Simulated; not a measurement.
# B3LYP/6-31G(d) (Cartesian functions) run of C5H10 (SMILES C/C=C/CC)

Aim: the vertical singlet–triplet gap of C5H10 at B3LYP/6-31G* (Cartesian functions), from 2 runs. 

The results are computed with an electronic-structure code.

26 further runs of the same task are left out: 26 set aside as unsound or not needed.

## Step 1: Starting point

C5H10 has 15 atoms, charge 0, and is taken as a singlet. As SMILES, `C/C=C/CC`. The coordinates come from a PBE0-D4/def2-TZVP relaxation. This is one conformer, not always the lowest.

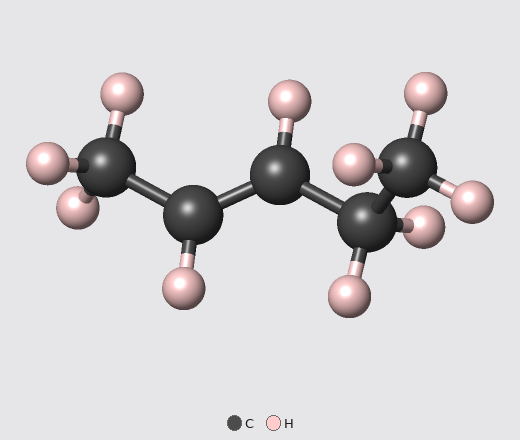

Viewed from a chosen angle; carbon dark grey, hydrogen pink.

## Step 2: A single-point energy at B3LYP/6-31G(d) (Cartesian functions)

File input.yaml:

```yaml
crystal:
  periodic: [false, false, false]
  atoms:
    - {symbol: C, position_ang: [-0.861870, -2.126480, 1.144670]}
    - {symbol: C, position_ang: [0.071020, -1.200020, 0.443520]}
    - {symbol: C, position_ang: [-0.294820, -0.153720, -0.286570]}
    - {symbol: C, position_ang: [0.637840, 0.782260, -0.980280]}
    - {symbol: C, position_ang: [0.497660, 2.219230, -0.490320]}
    - {symbol: H, position_ang: [-1.902810, -1.834710, 0.991090]}
    - {symbol: H, position_ang: [-0.668200, -2.143800, 2.222070]}
    - {symbol: H, position_ang: [-0.740680, -3.154920, 0.789070]}
    - {symbol: H, position_ang: [1.134860, -1.413500, 0.545900]}
    - {symbol: H, position_ang: [-1.358520, 0.066050, -0.387940]}
    - {symbol: H, position_ang: [0.441910, 0.755740, -2.059490]}
    - {symbol: H, position_ang: [1.667710, 0.438250, -0.843060]}
    - {symbol: H, position_ang: [-0.524720, 2.582410, -0.625790]}
    - {symbol: H, position_ang: [1.164620, 2.890670, -1.036210]}
    - {symbol: H, position_ang: [0.736010, 2.292550, 0.573320]}
basis:
  gaussian:
    orbitals: "6-31G*"
hamiltonian:
  xc: {name: B3LYP}
accuracy: high
output:
  orbitals: {seedname: orbitals}
```

On the command line:

```console
dft run input.yaml --threads 1 --pin off --max-ram 3480MiB --events-out events.jsonl --progress --plain --runs-dir runs
```

The program printed:

```text
Warning: RAYON_NUM_THREADS=1 ignored (pool sized by the plan → 1); use --threads N
Functional definition: B3LYP
  name "B3LYP"
  parameter a0 = 0.2
  parameter ax = 0.72
  parameter ac = 0.81
  exchange = (1 - a0 - ax)*slater_x + ax*b88_x + a0*exact_x
  correlation = (1 - ac)*vwn_rpa_c + ac*lyp_c
2345 factors; integrals over basis functions are off by at most 1.1e-8 eV
mean field evaluation 1: about -5339.2356 eV, gradient 5.9e1 eV
mean field evaluation 2: about -5337.2628 eV, gradient 6.5e1 eV
mean field evaluation 4: about -5347.8899 eV, gradient 3.0e0 eV
mean field evaluation 8: about -5348.1245 eV, gradient 2.0e-1 eV
mean field evaluation 16: about -5348.1247 eV, gradient 1.8e-5 eV
mean field -5348.12465917 eV, -196.5399561354 hartree, gradient 8.9e-8 eV, S^2 0.000000; 0 other end points of the search recorded, 0 dependent functions left out
reference -5348.12469970 eV, -196.5399576247 hartree; 20, 20 occupied and 75, 75 virtual orbitals, 2345 factors
Total energy: -5348.12469970 eV, -196.5399576247 hartree
```

It took 10 s on 1 thread of Arm Neoverse V2, shared host; peak memory 0.34 GiB.

## Step 3: The triplet at the same level

File molecule.yaml:

```yaml
crystal:
  periodic: [false, false, false]
  atoms:
    - {symbol: C, position_ang: [-0.861870, -2.126480, 1.144670]}
    - {symbol: C, position_ang: [0.071020, -1.200020, 0.443520]}
    - {symbol: C, position_ang: [-0.294820, -0.153720, -0.286570]}
    - {symbol: C, position_ang: [0.637840, 0.782260, -0.980280]}
    - {symbol: C, position_ang: [0.497660, 2.219230, -0.490320]}
    - {symbol: H, position_ang: [-1.902810, -1.834710, 0.991090]}
    - {symbol: H, position_ang: [-0.668200, -2.143800, 2.222070]}
    - {symbol: H, position_ang: [-0.740680, -3.154920, 0.789070]}
    - {symbol: H, position_ang: [1.134860, -1.413500, 0.545900]}
    - {symbol: H, position_ang: [-1.358520, 0.066050, -0.387940]}
    - {symbol: H, position_ang: [0.441910, 0.755740, -2.059490]}
    - {symbol: H, position_ang: [1.667710, 0.438250, -0.843060]}
    - {symbol: H, position_ang: [-0.524720, 2.582410, -0.625790]}
    - {symbol: H, position_ang: [1.164620, 2.890670, -1.036210]}
    - {symbol: H, position_ang: [0.736010, 2.292550, 0.573320]}
basis:
  gaussian: {orbitals: "6-31G*"}
output: {orbitals: {seedname: orbitals}}
magnetization: {spin_polarized: true, initial_magnetization: 2}
accuracy: high
hamiltonian: {xc: {name: B3LYP}}
```

On the command line:

```console
dft run molecule.yaml --threads 1 --pin off --max-ram 3480MiB --events-out events.jsonl --progress --plain --runs-dir runs
```

The program printed:

```text
Warning: RAYON_NUM_THREADS=1 ignored (pool sized by the plan → 1); use --threads N
[... 7 set-up lines as earlier in the session ...]
2345 factors; integrals over basis functions are off by at most 1.1e-8 eV
mean field evaluation 1: about -5334.6657 eV, gradient 4.2e1 eV
mean field evaluation 2: about -5332.5357 eV, gradient 4.6e1 eV
mean field evaluation 4: about -5343.3973 eV, gradient 1.2e0 eV
mean field evaluation 8: about -5343.6196 eV, gradient 3.5e-2 eV
mean field evaluation 16: about -5343.6196 eV, gradient 8.0e-5 eV
mean field -5343.61958933 eV, -196.3743978724 hartree, gradient 1.0e-7 eV, S^2 2.006715; 0 other end points of the search recorded, 0 dependent functions left out
reference -5343.61963020 eV, -196.3743993743 hartree; 21, 19 occupied and 74, 76 virtual orbitals, 2345 factors
Total energy: -5343.61963020 eV, -196.3743993743 hartree
```

Wall time 17 s (1 thread of Arm Neoverse V2, shared host); peak memory 0.49 GiB.

## Step 4: Outcome

Level: B3LYP/6-31G* (Cartesian functions).

| quantity | value |
| --- | --- |
| singlet: total energy | -196.53996 Eh |
| singlet: HOMO energy | -6.41 eV |
| singlet: LUMO energy | 0.98 eV |
| singlet: HOMO–LUMO gap | 7.39 eV |
| triplet: total energy | -196.37440 Eh |
| triplet: HOMO energy (highest over α and β) | -1.96 eV |
| triplet: ⟨S²⟩ | 2.007 |
| vertical energy of the triplet above the singlet | 4.505 eV |

At this shape the triplet lies 4.51 eV (435 kJ/mol) above the singlet.
